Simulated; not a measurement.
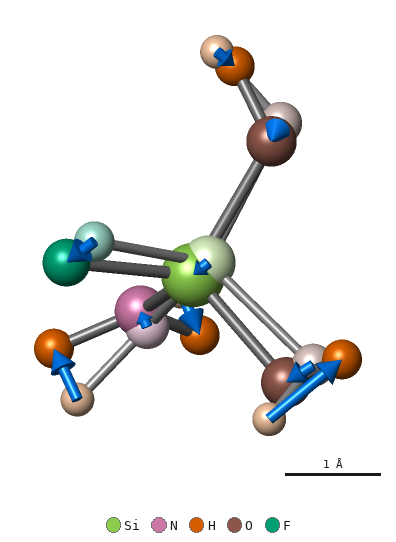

A relaxation of SiNH$_{4}$O$_{2}$F. The starting structure is drawn faded, the final one solid; blue arrows show the displacements, at their true length. The two geometries are superimposed by the best rigid fit.

A ball-and-stick model, seen from a free direction.

The run prepares the start of a later molecular dynamics calculation, from a guessed geometry.

Level of theory: RHF/def2-SVP. (no spin polarisation; force threshold 0.02 eV/Å; at most 40 steps)

**Atoms of which element are displaced furthest, and by how much?**

Hydrogen: up to 0.99 Å, against 0.42 Å for oxygen.

**What happened in the run?**

The energy falls by 94.2 kJ/mol in 16 accepted moves (19 points after the start). The largest force component goes from 3.2 to 0.0035 eV/Å. The line search rejected the trial steps at points 3, 12, 15 of the run, counted from 0. The atom that moves furthest after the best rigid fit is an H atom (0.99 Å). By element the largest moves are H 0.99 Å, O 0.42 Å, F 0.40 Å, Si 0.21 Å, N 0.18 Å. Some distances before and after: N–Si 1.820 → 1.692 Å, H–O 1.010 → 0.944 Å, H–N 1.060 → 1.000 Å, O–Si 1.679 → 1.627 Å. Among the angles between lasting bonds that change: Si–O–H 109.5° → 119.7°, Si–O–H 109.5° → 119.3°, H–N–H 120.0° → 112.1°. Among other motions, groups turn about O–Si by about 105°, N–Si by about 35°, O–Si by about 35°.

Limits of the set-up: Hartree-Fock leaves out electron correlation.

The run behind this (9 atoms in its input) needed 51 s of wall time on one thread of Arm Neoverse V1, with a peak memory of 0.17 GiB. Launch command: `dft run input.yaml --threads 1 --pin off --max-ram 2048MiB --backend cpu --events-out ev --progress --plain --runs-dir out`. The host was shared, and the program was a development build.
